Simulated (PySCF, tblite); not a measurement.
# C3H8Se: bond homolysis

Wanted: bond homolysis for C3H8Se (`CC(C)[SeH]`).

Computed with tblite 0.8.0 and PySCF 2.14.0 and routines of our own; the level stands in each step. Atoms count from 0.

### 1 The system as given

12 atoms, charge 0, multiplicity 1; geometry from: start built from the parent or by distance geometry.

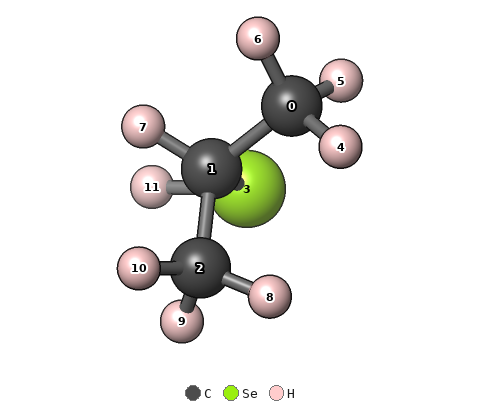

The starting geometry (carbon dark grey, selenium green, hydrogen pink).

### 2 Relaxing the molecule with GFN2-xTB

What the job is given:

```
{"job": {"kind": "relax", "xc": "GFN2-xTB", "basis": "xTB"}, "charge": 0, "multiplicity": 1}
C      0.050000     1.380000     0.322800
C      0.163500     0.013100    -0.260800
C     -1.012000    -0.883600    -0.012000
Se     1.731400    -0.779700     0.595000
H     -0.843900     1.494400     1.007700
H      0.926500     1.608300     0.942200
H      0.039500     2.126600    -0.511400
H      0.409500     0.102700    -1.318600
H     -1.578500    -0.634400     0.916700
H     -0.620800    -1.903400     0.163600
H     -1.720900    -0.912400    -0.902400
H      2.458000    -1.613000    -0.450700
```

On the command line:

```
OMP_NUM_THREADS=1 python redox_run.py task.json out
```

One launch serves the whole session: the jobs run in the order shown.

Log:

```text
step      E/eV     max force
  0    -371.30612    1.959
  1    -371.47907    1.240
  2    -371.54816    0.598
  3    -371.57992    0.496
  4    -371.61351    0.449
  5    -371.62901    0.393
  6    -371.64081    0.285
  7    -371.64981    0.288
  8    -371.65937    0.304
  9    -371.66968    0.390
 10    -371.68036    0.306
 11    -371.68749    0.257
 12    -371.69188    0.202
 13    -371.69678    0.278
 14    -371.70216    0.285
 15    -371.70615    0.169
 16    -371.70892    0.146
 17    -371.71147    0.155
 18    -371.71461    0.255
 19    -371.71848    0.266
 20    -371.72222    0.177
 21    -371.72596    0.201
 22    -371.73149    0.234
 23    -371.73981    0.392
 24    -371.74952    0.408
 25    -371.75899    0.273
 26    -371.76696    0.247
 27    -371.77475    0.269
 28    -371.78313    0.448
 29    -371.79451    0.459
 30    -371.80407    0.263
 31    -371.81376    0.233
 32    -371.82026    0.293
 33    -371.83046    0.332
 34    -371.83641    0.229
 35    -371.84007    0.272
 36    -371.84086    0.260
 37    -371.84573    0.134
 38    -371.84765    0.109
 39    -371.85059    0.106
 40    -371.85209    0.121
 41    -371.85413    0.110
 42    -371.85568    0.103
 43    -371.85784    0.115
 44    -371.86007    0.143
 45    -371.86368    0.191
 46    -371.86780    0.167
 47    -371.87205    0.148
 48    -371.87599    0.167
 49    -371.87993    0.193
 50    -371.88411    0.173
 51    -371.88501    0.360
 52    -371.89096    0.143
 53    -371.89368    0.125
 54    -371.89790    0.127
 55    -371.89988    0.157
 56    -371.90373    0.198
 57    -371.90652    0.164
 58    -371.90888    0.085
 59    -371.91005    0.058
 60    -371.91047    0.074
 61    -371.91074    0.043
 62    -371.91100    0.034
 63    -371.91123    0.027
 64    -371.91133    0.029
 65    -371.91139    0.021
 66    -371.91142    0.017
 67    -371.91144    0.016
 68    -371.91146    0.013
 69    -371.91148    0.012
 70    -371.91150    0.012
 71    -371.91151    0.007
```

Along the way: (not every step is listed)

```tsv
step	energy from step 0 (eV)	largest force (eV/Å)
0	0.0000	1.9589
1	-0.1729	1.2405
2	-0.2420	0.5978
3	-0.2738	0.4960
4	-0.3074	0.4487
5	-0.3229	0.3925
6	-0.3347	0.2854
7	-0.3437	0.2880
8	-0.3533	0.3041
13	-0.3907	0.2784
18	-0.4085	0.2549
23	-0.4337	0.3915
28	-0.4770	0.4485
33	-0.5243	0.3321
38	-0.5415	0.1091
43	-0.5517	0.1151
48	-0.5699	0.1673
53	-0.5876	0.1250
58	-0.6028	0.0851
63	-0.6051	0.0268
66	-0.6053	0.0168
67	-0.6053	0.0159
68	-0.6053	0.0135
69	-0.6054	0.0123
70	-0.6054	0.0121
71	-0.6054	0.0066
```

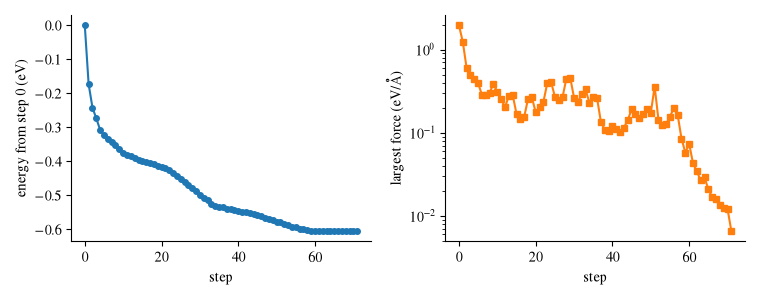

Energy and largest force along the relaxation.

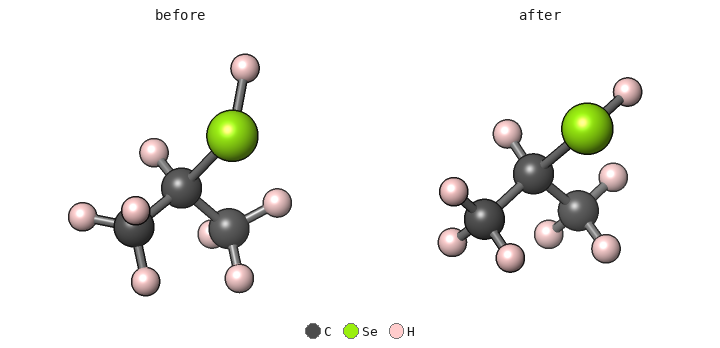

Before and after, at one scale.

Distances of close pairs at the start and the end, largest changes first:

```tsv
bond	before (Å)	after (Å)	change (Å)
Se3–H11	1.522	1.446	-0.075
C1–Se3	1.954	2.009	+0.055
C2–H10	1.138	1.089	-0.049
C0–H4	1.132	1.089	-0.043
C0–H6	1.120	1.089	-0.031
C2–H8	1.116	1.088	-0.028
C0–C1	1.491	1.518	+0.027
C2–H9	1.106	1.089	-0.018
```

The final coordinates are the input of the step that follows.

### 3 Harmonic vibrations with GFN2-xTB

What the job is given:

```
{"job": {"kind": "ir", "xc": "GFN2-xTB", "basis": "xTB"}, "charge": 0, "multiplicity": 1}
C      0.009352     1.426825     0.305556
C      0.309102     0.040710    -0.234509
C     -0.892623    -0.880737    -0.157598
Se     1.838099    -0.717346     0.825900
H     -0.324234     1.368072     1.340891
H      0.895039     2.059574     0.262454
H     -0.777182     1.893539    -0.285034
H      0.679398     0.106203    -1.262007
H     -1.227623    -0.983563     0.872463
H     -0.655412    -1.870130    -0.545148
H     -1.710001    -0.467294    -0.746619
H      1.858482    -1.977224     0.115728
```

Log:

```text
mode    cm-1     km/mol
  1     146.7     14.38
  2     213.0      0.69
  3     229.6      0.32
  4     247.8      0.58
  5     274.3      0.62
  6     396.4      0.21
  7     518.6      2.04
  8     687.9     17.92
  9     921.8      1.78
 10     940.8      1.82
 11     973.8      1.19
 12    1044.4      2.15
 13    1143.0      2.15
 14    1154.6     48.46
 15    1213.8     62.36
 16    1297.1      1.72
 17    1405.5     13.13
 18    1415.8      4.90
 19    1481.8      0.69
 20    1483.0      2.60
 21    1491.3      6.64
 22    1493.4      5.02
 23    2044.8    432.08
 24    2922.5     26.02
 25    3012.6      6.04
 26    3015.6     18.96
 27    3017.6     69.55
 28    3021.4     12.40
 29    3023.9     28.30
 30    3033.8     18.91
ZPE 258.791  H(298)-E 278.056  G(298)-E 179.279 kJ/mol  S 331.30 J/(mol K)
```

The strongest bands and the atoms that carry them (share of the mass-weighted mode):

```tsv
cm⁻¹	km/mol	atoms
1155	48.5	C1 32 %, C0 11 %, H9 11 %
1214	62.4	H7 53 %, C1 14 %
2045	432.1	H11 99 %
2922	26.0	H7 92 %
3016	19.0	H4 55 %, H5 20 %
3018	69.5	H5 32 %, H6 25 %, H10 22 %
3024	28.3	H6 31 %, H9 26 %, H4 25 %, H5 14 %
3034	18.9	H8 88 %
```

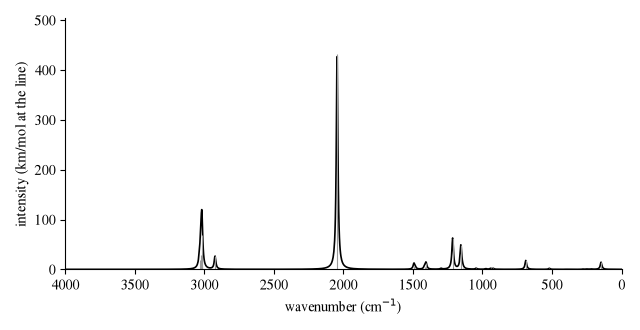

The infrared spectrum from these modes, unscaled. Lines are broadened to a width of 14 cm⁻¹ (Lorentzian).

### 4 Relaxing the molecule at PBE0-D3(BJ)/def2-SVP

The job, as its differences from that of step 3:

```diff
@@ -1,2 +1,2 @@
-{"job": {"kind": "ir", "xc": "GFN2-xTB", "basis": "xTB"}, "charge": 0, "multiplicity": 1}
+{"job": {"xc": "PBE0", "basis": "def2-SVP", "d3": "d3bj", "grid": 1, "kind": "geom"}, "charge": 0, "multiplicity": 1}
 C      0.009352     1.426825     0.305556
```

Log:

```text
step   0  E = -2519.88337582  max force = 0.014253
step   1  E = -2519.88461524  max force = 0.006145
step   2  E = -2519.88471905  max force = 0.000406
step   3  E = -2519.88471978  max force = 0.000119
optimisation converged
```

Wall time 19 s (1 thread of Arm Neoverse V1, shared host).

The steps of the relaxation:

```tsv
step	energy from step 0 (eV)	largest force component (eV/Å)
0	0.0000	0.7329
1	-0.0337	0.3160
2	-0.0366	0.0209
3	-0.0366	0.0061
```

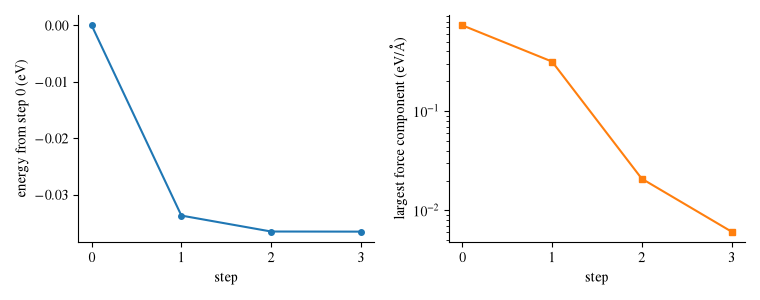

Energy and largest force along the relaxation.

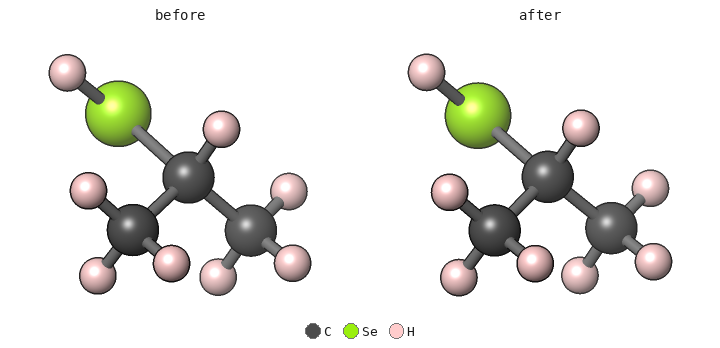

Before and after, at one scale.

Distances of close pairs at the start and the end, largest changes first:

```tsv
bond	before (Å)	after (Å)	change (Å)
C1–Se3	2.009	1.976	-0.033
Se3–H11	1.446	1.471	+0.025
C2–H10	1.089	1.104	+0.014
C0–H6	1.089	1.102	+0.013
C2–H8	1.088	1.101	+0.013
C0–H4	1.089	1.102	+0.013
C2–H9	1.089	1.100	+0.011
C0–H5	1.089	1.100	+0.011
```

The end geometry stands in the next job.

```tsv
at the end point	value
point group (found at 0.08 Å tolerance)	C1
rotational constants (GHz, main isotopes)	7.819, 2.841, 2.239
dipole moment (D)	1.59
```

### 5 Single point (C₃H₈Se): M06-2X/def2-TZVP

Geometry: PBE0-D3(BJ)/def2-SVP.

What the job is given:

```
{"job": {"kind": "sp", "xc": "M06-2X", "basis": "def2-TZVP", "grid": 3}, "charge": 0, "multiplicity": 1}
C      0.045443     1.421678     0.307545
C      0.316438     0.021481    -0.217573
C     -0.911242    -0.868706    -0.168676
Se     1.803998    -0.724937     0.847846
H     -0.284488     1.393561     1.358519
H      0.937302     2.062703     0.244447
H     -0.755306     1.895662    -0.282283
H      0.691417     0.088560    -1.250342
H     -1.273550    -0.981878     0.864665
H     -0.704020    -1.873459    -0.565712
H     -1.723368    -0.429563    -0.773107
H      1.854602    -2.003873     0.122194
```

Log:

```text
coarse grid: 42648 points
cycle   1  E = -2520.6642768816  dE = -6.140e-01  |g| = 2.962e-01  |ddm| = 2.406e+00
cycle   2  E = -2520.6792105843  dE = -1.493e-02  |g| = 1.880e-01  |ddm| = 4.252e-01
cycle   3  E = -2520.6872114211  dE = -8.001e-03  |g| = 3.832e-02  |ddm| = 1.638e-01
cycle   4  E = -2520.6875574285  dE = -3.460e-04  |g| = 1.069e-02  |ddm| = 3.825e-02
cycle   5  E = -2520.6875776387  dE = -2.021e-05  |g| = 1.997e-03  |ddm| = 9.013e-03
cycle   6  E = -2520.6875785527  dE = -9.140e-07  |g| = 1.155e-03  |ddm| = 2.591e-03
final grid: 141248 points
cycle   7  E = -2520.6875011958  dE = -5.185e-06  |g| = 1.076e-03  |ddm| = 1.116e-02
cycle   8  E = -2520.6875012656  dE = -6.978e-08  |g| = 9.774e-04  |ddm| = 1.633e-03
cycle   9  E = -2520.6875014599  dE = -1.943e-07  |g| = 1.383e-04  |ddm| = 6.301e-04
cycle  10  E = -2520.6875014644  dE = -4.431e-09  |g| = 6.947e-05  |ddm| = 1.757e-04
converged SCF energy = -2520.6875014644
```

Run time: 16 s. Hardware: 1 thread of Arm Neoverse V1, shared host; peak memory 0.67 GiB.

### 6 Optimising the geometry with GFN2-xTB

This step treats C₃H₇ radical, labelled `C[CH]C` (the label fixes atoms and charge, not where charge and spin sit).

What the job is given:

```
{"job": {"kind": "relax", "xc": "GFN2-xTB", "basis": "xTB"}, "charge": 0, "multiplicity": 2}
C      0.061700     1.415600     0.302300
C      0.305700     0.030100    -0.240600
C     -0.893800    -0.876300    -0.165500
H     -0.287000     1.408200     1.337900
H      0.934100     2.058900     0.255800
H     -0.766300     1.893900    -0.291100
H      0.691800     0.094400    -1.261300
H     -1.262100    -0.972900     0.869700
H     -0.695000    -1.880300    -0.566900
H     -1.732700    -0.432200    -0.767800
```

Log:

```text
step      E/eV     max force
  0    -269.35125    1.769
  1    -269.41526    1.237
  2    -269.47523    0.438
  3    -269.48686    0.437
  4    -269.52285    0.417
  5    -269.54393    0.401
  6    -269.56219    0.393
  7    -269.57968    0.394
  8    -269.59327    0.226
  9    -269.59781    0.158
 10    -269.59965    0.131
 11    -269.60164    0.107
 12    -269.60293    0.094
 13    -269.60340    0.059
 14    -269.60358    0.043
 15    -269.60379    0.042
 16    -269.60402    0.073
 17    -269.60421    0.033
 18    -269.60431    0.031
 19    -269.60440    0.036
 20    -269.60454    0.038
 21    -269.60473    0.046
 22    -269.60489    0.036
 23    -269.60496    0.017
 24    -269.60500    0.017
 25    -269.60503    0.017
 26    -269.60505    0.012
 27    -269.60507    0.012
 28    -269.60509    0.014
 29    -269.60511    0.020
 30    -269.60515    0.023
 31    -269.60519    0.021
 32    -269.60524    0.020
 33    -269.60529    0.024
 34    -269.60538    0.038
 35    -269.60555    0.053
 36    -269.60583    0.065
 37    -269.60623    0.064
 38    -269.60672    0.065
 39    -269.60725    0.060
 40    -269.60779    0.064
 41    -269.60830    0.073
 42    -269.60823    0.100
 43    -269.60874    0.036
 44    -269.60881    0.018
 45    -269.60885    0.020
 46    -269.60888    0.016
 47    -269.60892    0.010
 48    -269.60893    0.008
```

Step by step: (not every step is listed)

```tsv
step	energy from step 0 (eV)	largest force (eV/Å)
0	0.0000	1.7690
1	-0.0640	1.2373
2	-0.1240	0.4381
3	-0.1356	0.4370
4	-0.1716	0.4168
5	-0.1927	0.4013
6	-0.2109	0.3931
7	-0.2284	0.3944
8	-0.2420	0.2260
11	-0.2504	0.1072
14	-0.2523	0.0434
17	-0.2530	0.0328
20	-0.2533	0.0384
23	-0.2537	0.0175
26	-0.2538	0.0121
29	-0.2539	0.0196
32	-0.2540	0.0202
35	-0.2543	0.0534
38	-0.2555	0.0646
41	-0.2570	0.0735
43	-0.2575	0.0362
44	-0.2576	0.0177
45	-0.2576	0.0199
46	-0.2576	0.0164
47	-0.2577	0.0105
48	-0.2577	0.0077
```

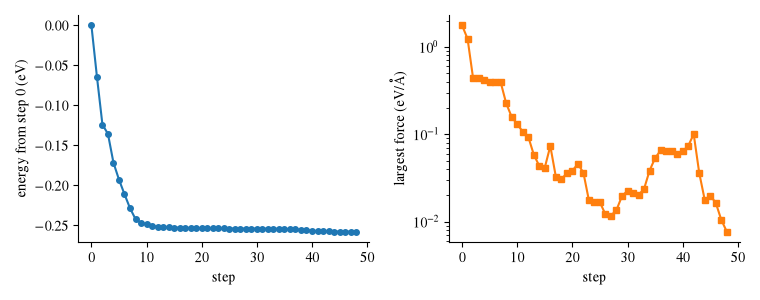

Energy and largest force along the relaxation.

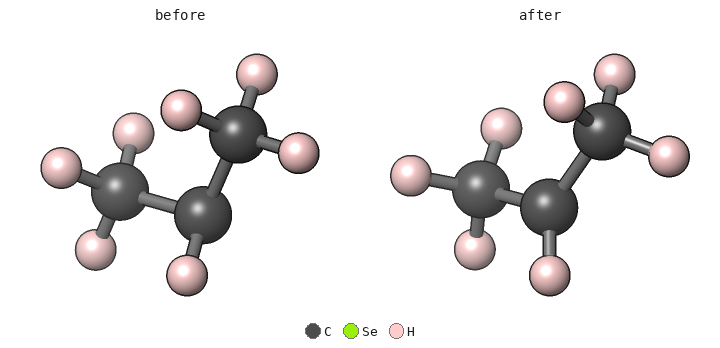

The geometry before (left) and after (right).

Close pairs (by a distance rule), those that changed most:

```tsv
bond	before (Å)	after (Å)	change (Å)
C0–C1	1.508	1.478	-0.030
C1–C2	1.505	1.478	-0.028
C0–H5	1.125	1.099	-0.026
C2–H9	1.124	1.099	-0.025
C1–H6	1.093	1.077	-0.016
C2–H7	1.103	1.090	-0.013
C2–H8	1.099	1.090	-0.009
C0–H4	1.085	1.090	+0.005
```

The end geometry stands in the next job.

### 7 Vibrational analysis with GFN2-xTB

What the job is given:

```
{"job": {"kind": "ir", "xc": "GFN2-xTB", "basis": "xTB"}, "charge": 0, "multiplicity": 2}
C      0.040896     1.456803     0.297954
C      0.062850     0.176444    -0.439627
C     -0.928069    -0.888731    -0.179966
H     -0.352333     1.320056     1.304780
H      1.039693     1.889467     0.360672
H     -0.594708     2.201069    -0.202056
H      0.683708     0.098321    -1.316012
H     -1.254878    -0.872616     0.859262
H     -0.515747    -1.871950    -0.408372
H     -1.825018    -0.769516    -0.804207
```

Log:

```text
mode    cm-1     km/mol
  1      67.2      0.10
  2      80.6      1.87
  3     387.7      5.96
  4     421.8     19.05
  5     941.1      1.58
  6     947.2      2.56
  7     957.0      0.00
  8    1029.1      3.16
  9    1168.1     10.91
 10    1181.2      4.15
 11    1343.6     35.25
 12    1393.5      9.01
 13    1405.8      2.22
 14    1465.6      0.03
 15    1475.4      6.36
 16    1481.6      0.68
 17    1484.5      3.89
 18    2853.2     20.50
 19    2859.0     61.33
 20    2992.7     37.21
 21    2993.3     30.14
 22    3004.6      0.14
 23    3008.8     67.72
 24    3104.8     63.73
ZPE 227.573  H(298)-E 243.876  G(298)-E 156.215 kJ/mol  S 294.02 J/(mol K)
```

Which atoms move in the most intense modes:

```tsv
cm⁻¹	km/mol	atoms
422	19.1	H6 57 %, C1 21 %
1344	35.2	C1 46 %, H6 25 %
2853	20.5	H9 63 %, H5 29 %
2859	61.3	H5 63 %, H9 29 %
2993	37.2	H8 89 %
2993	30.1	H4 89 %
3009	67.7	H3 47 %, H7 41 %
3105	63.7	H6 92 %
```

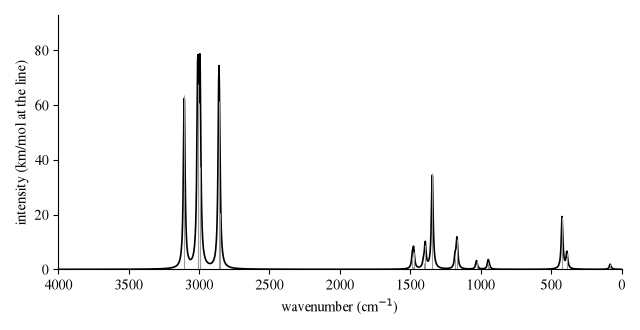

The infrared spectrum from these modes, unscaled. Lines are broadened to a width of 14 cm⁻¹ (Lorentzian).

### 8 Geometry optimisation at PBE0-D3(BJ)/def2-SVP

This step treats C₃H₇ radical, labelled `C[CH]C` (the label fixes atoms and charge, not where charge and spin sit).

The job, as its differences from that of step 7:

```diff
@@ -1,2 +1,2 @@
-{"job": {"kind": "ir", "xc": "GFN2-xTB", "basis": "xTB"}, "charge": 0, "multiplicity": 2}
+{"job": {"xc": "PBE0", "basis": "def2-SVP", "d3": "d3bj", "grid": 1, "kind": "geom"}, "charge": 0, "multiplicity": 2}
 C      0.040896     1.456803     0.297954
```

Log:

```text
step   0  E = -118.24345588  max force = 0.010885
step   1  E = -118.24460924  max force = 0.002446
step   2  E = -118.24469004  max force = 0.000544
step   3  E = -118.24477523  max force = 0.001640
step   4  E = -118.24479006  max force = 0.000562
step   5  E = -118.24479608  max force = 0.000118
optimisation converged
```

It took 13 s on 1 thread of Arm Neoverse V1, shared host.

Relaxation path:

```tsv
step	energy from step 0 (eV)	largest force component (eV/Å)
0	0.0000	0.5597
1	-0.0314	0.1258
2	-0.0336	0.0280
3	-0.0359	0.0843
4	-0.0363	0.0289
5	-0.0365	0.0061
```

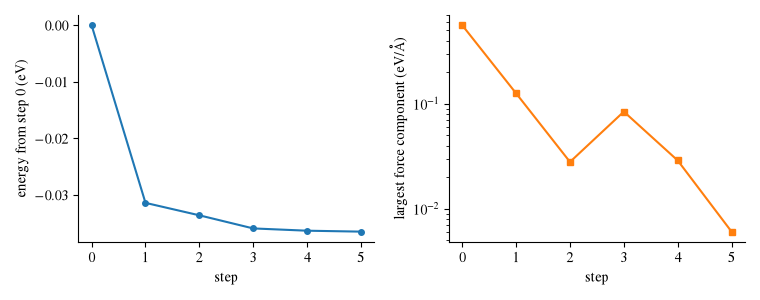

Energy and largest force along the relaxation.

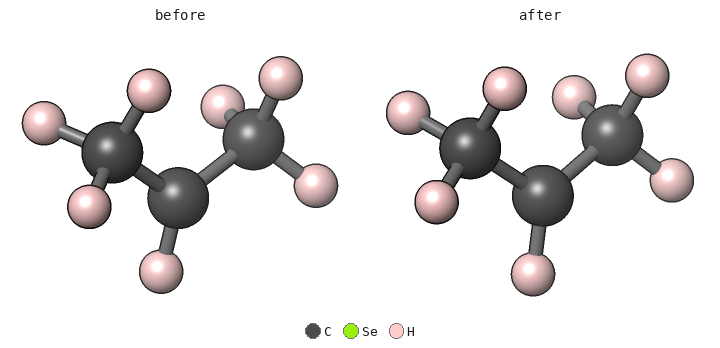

Before and after, at one scale.

Distances of close pairs at the start and the end, largest changes first:

```tsv
bond	before (Å)	after (Å)	change (Å)
C1–H6	1.077	1.095	+0.018
C0–H3	1.090	1.104	+0.015
C2–H7	1.090	1.104	+0.015
C0–H5	1.099	1.111	+0.012
C2–H9	1.099	1.111	+0.011
C0–H4	1.090	1.100	+0.010
C2–H8	1.090	1.100	+0.010
C0–C1	1.478	1.484	+0.007
```

Where it ended (Å):

```
C     0.0379    1.4624    0.2870
C     0.1304    0.1337   -0.3684
C    -0.9401   -0.8816   -0.2036
H    -0.2754    1.3750    1.3424
H     0.9935    2.0073    0.2590
H    -0.7164    2.1157   -0.2007
H     0.8664   -0.0065   -1.1669
H    -1.2588   -0.9700    0.8501
H    -0.6251   -1.8777   -0.5492
H    -1.8546   -0.6196   -0.7768
```

```tsv
at the end point	value
point group (found at 0.08 Å tolerance)	Cs
rotational constants (GHz, main isotopes)	37.389, 8.346, 7.464
dipole moment (D)	0.25
⟨S²⟩	0.755
```

### 9 Optimising the geometry with GFN2-xTB

This step treats HSe radical, labelled `[SeH]` (the label fixes atoms and charge, not where charge and spin sit).

What the job is given:

```
{"job": {"kind": "relax", "xc": "GFN2-xTB", "basis": "xTB"}, "charge": 0, "multiplicity": 2}
Se     1.820200    -0.731100     0.842600
H      1.843900    -1.995200     0.099200
```

Log:

```text
step      E/eV     max force
  0     -99.29514    0.313
  1     -99.29739    0.187
  2     -99.29855    0.014
  3     -99.29856    0.000
```

Along the way:

```tsv
step	energy from step 0 (eV)	largest force (eV/Å)
0	0.0000	0.3134
1	-0.0022	0.1870
2	-0.0034	0.0139
3	-0.0034	0.0000
```

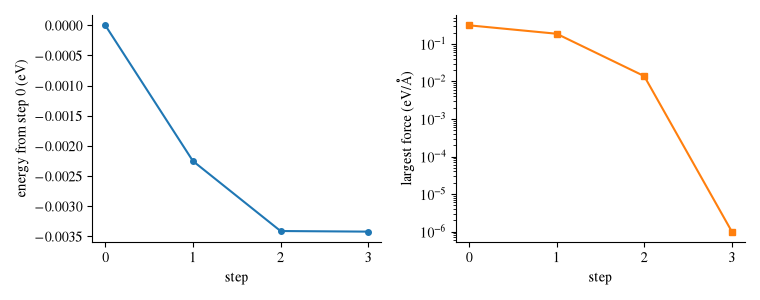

Energy and force, step by step.

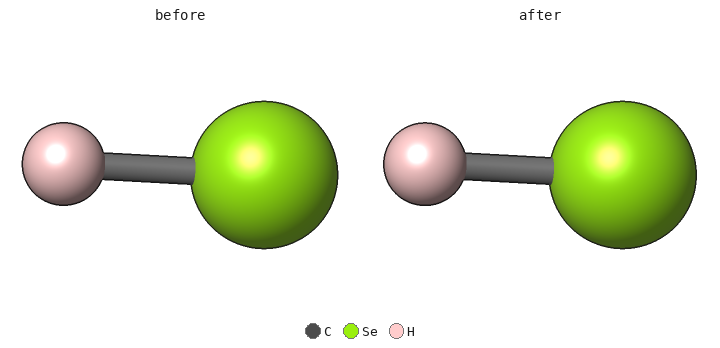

The geometry before (left) and after (right).

The bond:

```tsv
bond	before (Å)	after (Å)	change (Å)
Se0–H1	1.467	1.445	-0.021
```

The end geometry stands in the next job.

[end of part 1 of 4]
